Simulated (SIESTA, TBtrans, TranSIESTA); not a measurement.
# Sb chain with two Si atoms in line (relaxed at zero bias, lead layers held): electron transport, part 4 of 4

Aim: how much does the transmission of Sb chain with two Si atoms in line (relaxed at zero bias, lead layers held) hang on the level of theory, and what does each level cost? The current runs along the third cell vector; the first and last atoms are layers of the leads.

SIESTA 5.4.2, TranSIESTA 5.4.2 and TBtrans 5.4.2; PBE, numerical atomic orbitals (DZP), PseudoDojo norm-conserving files converted to PSML; other levels are named step by step (the session's first sound run).

So far, transmission at the Fermi level: step 5 (T(E) at 0 V, case PBE, DZP) 1.45; step 7 (T(E) at 0 V, case basis TZP, energy shift 0.002 Ry) 1.44; step 9 (T(E) at 0 V, case basis SZP) 1.50; step 11 (transmission at zero bias, case functional LDA) 1.47.

## (13) T(E) at 0 V, case basis DZ

This step: PBE, numerical atomic orbitals (DZ), PseudoDojo norm-conserving files converted to PSML; open system by non-equilibrium Green functions (TBtrans 5.4.2).

Input file TBT.fdf:

```
TS.Voltage 0 eV
%block TBT.k
  1 0 0 0.0
  0 1 0 0.0
  0 0 1 0.0
%endblock TBT.k
%block TBT.Contour.line
  from -2.0125 eV to 2.0125 eV
  delta 0.025 eV
  method mid-rule
%endblock TBT.Contour.line
TBT.T.Bulk true
TBT.DOS.Gf true
TBT.T.Eig 3
TBT.Elecs.Eta 0.0001 eV
TBT.DOS.A true
TBT.Current.Orb true
%include DEV.fdf
```

Started as:

```bash
$ OMP_NUM_THREADS=1 mpirun -n 2 tbtrans TBT.fdf > dz.tbt0.out
```

What it wrote:

```text
[set-up: chosen lines alone; mixer, timer, moment and ruler lines and repeats of a warning are left out throughout]
                           *  WELCOME TO TBtrans  *
reinit: Reading from file TBT.fdf
reinit: System Label: DEV
tbt: Number of transport k-points = 1
tbt: Electronic temperature (reference)             =  300.0000 K
tbt: No applied bias
tbt:           >> Electrodes <<
tbt: >> Left
tbt:   Chemical shift                               =    0.000000 eV
tbt:   Electronic temperature                       =  300.000000 K
[...]
tbt:   Chemical shift                               =    0.000000 eV
tbt:   Electronic temperature                       =  300.000000 K
tbt:   Electrode self-energy imaginary Eta          =  0.1000E-03 eV
ts:              >> TBtrans contour <<
 Left principal cell is perfect!
 Right principal cell is perfect!
Region (6): [A]-device
  [ 4 -- 9 ]
  [ 1 -- 3 ]
  [ 4 -- 5 ]
  [ 10 -- 12 ]
  [ 8 -- 9 ]
Region (4): [TRI] device region
tbt: [memory] sum of electrode and sparse: 404.016 kB
tbt: Estimated file size of DEV.TBT.nc: 1.949 MB
[...]
Currents (ensure entire Fermi function window):
Left -> Right, V [V] / I [A]:  0.00000     V /  0.00000     A
Left -> Right, V [V] / P [W]:  0.00000     V /  0.00000     W
```

Wall time 1.5 s (2 MPI ranks of Arm Neoverse V2, shared host); peak memory 0.19 GiB.

One spin. The transmission by energy, zero at the Fermi level:

| energy (eV) | transmission |
| --- | --- |
| -2.000 | 0.670 |
| -1.800 | 0.658 |
| -1.600 | 2.01 |
| -1.525 | 2.64 |
| -1.400 | 2.14 |
| -1.200 | 1.97 |
| -1.000 | 2.37 |
| -0.850 | 2.58 |
| -0.800 | 2.54 |
| -0.600 | 2.02 |
| -0.400 | 1.59 |
| -0.200 | 1.42 |
| 0.000 | 1.42 |
| 0.200 | 1.57 |
| 0.400 | 1.88 |
| 0.600 | 2.31 |
| 0.800 | 2.55 |
| 0.825 | 2.56 |
| 1.000 | 2.42 |
| 1.200 | 2.15 |
| 1.400 | 1.98 |
| 1.600 | 1.93 |
| 1.800 | 1.83 |
| 2.000 | 0.883 |

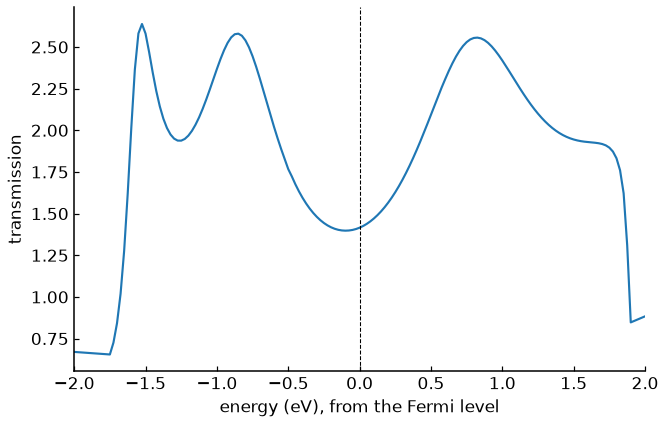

Transmission, plotted against energy.

The conductance is 1.42 G0, 2.5 % under that of the case PBE, DZP. The largest eigenchannels at the Fermi level pass 0.52, 0.45 and 0.45. By hand: Mott's formula S = −(π²k²T/3e) d ln T/dE has the factor 7.33 µV/K × eV at 300 K; T(−0.05 eV) = 1.402 and T(+0.05 eV) = 1.438 give a slope of 0.257 per eV and S ≈ -1.88 µV/K, against -1.89 from the full integral.

## (14) Levels compared

This step: transmission of one junction over levels of basis, functional and code, with cost (SIESTA post-processed).

The levels are set side by side. They share one geometry, unless a row names other leads, so they differ by the settings that each row names.

Times from shared hosts. Ladder, by row:

| level | program | T at E_F, sum over listed spins | conductance (G0) | r.m.s. of T(E) from the first row | core-minutes, all zero-bias steps |
| --- | --- | --- | --- | --- | --- |
| PBE, DZP | TBtrans | 1.45 | 1.456 | 0 | 1.31 |
| basis TZP, energy shift 0.002 Ry | TBtrans | 1.436 | 1.441 | 0.01858 | 2.13 |
| basis SZP | TBtrans | 1.499 | 1.505 | 0.05922 | 1.06 |
| functional LDA | TBtrans | 1.469 | 1.475 | 0.04048 | 0.85 |
| basis DZ | TBtrans | 1.415 | 1.42 | 0.3601 | 0.97 |

1e-10 stands for smaller values and for energies where a level's lead has no channel. The transmission by energy, zero at the Fermi level:

| energy (eV) | PBE, DZP | basis TZP, energy shift 0.002 Ry | basis SZP | functional LDA | basis DZ |
| --- | --- | --- | --- | --- | --- |
| -2.0000 | 0.712 | 0.714 | 0.748 | 0.711 | 0.670 |
| -1.7500 | 0.689 | 0.690 | 0.732 | 0.690 | 0.654 |
| -1.5000 | 1.23 | 1.22 | 1.40 | 1.12 | 2.58 |
| -1.3500 | 2.64 | 2.62 | 2.70 | 2.59 | 2.01 |
| -1.3250 | 2.64 | 2.64 | 2.65 | 2.65 | 1.97 |
| -1.2500 | 2.42 | 2.45 | 2.40 | 2.50 | 1.94 |
| -1.0000 | 2.30 | 2.28 | 2.35 | 2.31 | 2.37 |
| -0.8000 | 2.60 | 2.59 | 2.66 | 2.60 | 2.54 |
| -0.7500 | 2.56 | 2.56 | 2.62 | 2.58 | 2.44 |
| -0.5000 | 1.89 | 1.88 | 1.91 | 1.94 | 1.77 |
| -0.2500 | 1.48 | 1.47 | 1.51 | 1.51 | 1.44 |
| 0.0000 | 1.45 | 1.44 | 1.50 | 1.47 | 1.42 |
| 0.2500 | 1.73 | 1.72 | 1.80 | 1.75 | 1.63 |
| 0.5000 | 2.32 | 2.30 | 2.40 | 2.33 | 2.09 |
| 0.6750 | 2.60 | 2.59 | 2.67 | 2.62 | 2.44 |
| 0.7000 | 2.61 | 2.59 | 2.67 | 2.63 | 2.48 |
| 0.7500 | 2.59 | 2.58 | 2.64 | 2.61 | 2.53 |
| 1.0000 | 2.17 | 2.17 | 2.19 | 2.19 | 2.42 |
| 1.2500 | 1.83 | 1.84 | 1.84 | 1.84 | 2.10 |
| 1.5000 | 1.72 | 1.73 | 1.72 | 1.72 | 1.94 |
| 1.7500 | 1.65 | 1.69 | 1.65 | 1.65 | 1.90 |
| 2.0000 | 0.976 | 0.981 | 0.969 | 0.988 | 0.883 |

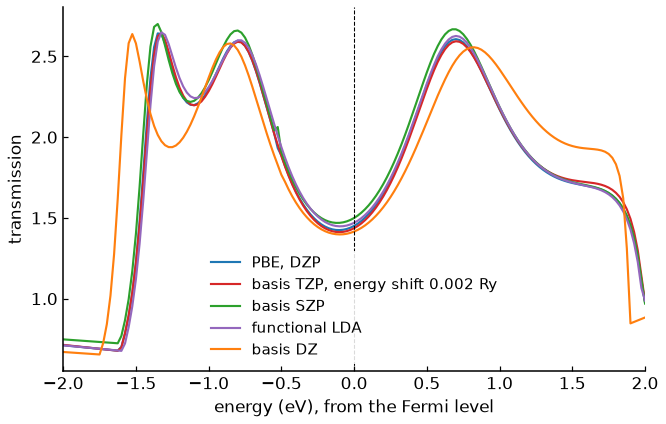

Transmission, plotted against energy.

## (15) Results

| Item | Value |
| --- | --- |
| conductance, PBE, DZP | 1.46 G₀ |
| conductance, basis TZP, energy shift 0.002 Ry | 1.44 G₀ |
| conductance, basis SZP | 1.50 G₀ |
| conductance, functional LDA | 1.47 G₀ |
| conductance, basis DZ | 1.42 G₀ |
| largest force component left on a free atom in the relaxation shown, at its settings | 0.0362 eV/Å |

The conductance is 1.46 G0 by PBE, DZP and spans 1.42 (basis DZ) to 1.50 G0 (basis SZP) over the 5 levels of the ladder counted here; side tests aren't counted. So the choice hardly matters here. In the case PBE, DZP the junction passes 49 % of what the lead's channels allow. Among rungs that give a conductance the cost spans 0.85 to 2.1 core-minutes on shared hosts, where costs within about 30 % count as alike and the number of cycles enters too; among the ladder's rungs the cheapest within 10 % of the conductance by PBE, DZP is functional LDA, basis DZ or basis SZP, a match at the Fermi level that need not hold over the whole curve. The open region's charge is off by over 0.1 electron in 2 of the runs shown, so levels there can be shifted. The leads are evenly spaced chains of single atoms, an idealisation: real ones can dimerise or buckle, and some carry moments. Of the session's 20 records, 7 are not shown: repeated electrode runs and relaxations, cycles of the same form as earlier ones, some side tests of settings, or summaries that rest on unsound runs.

[Logs are printed without paths, hosts, clocks, repeated set-up lines and the standing remarks that a program may print on its own settings, such as how far it seeks lower states.]

[Hosts, paths, dates, database ids (printed as entryN), source tags and the programs' standing remarks are cut or masked in the printed files.]

[The hand estimate by Mott's formula is printed only where it lies within 25 % of the full integral.]
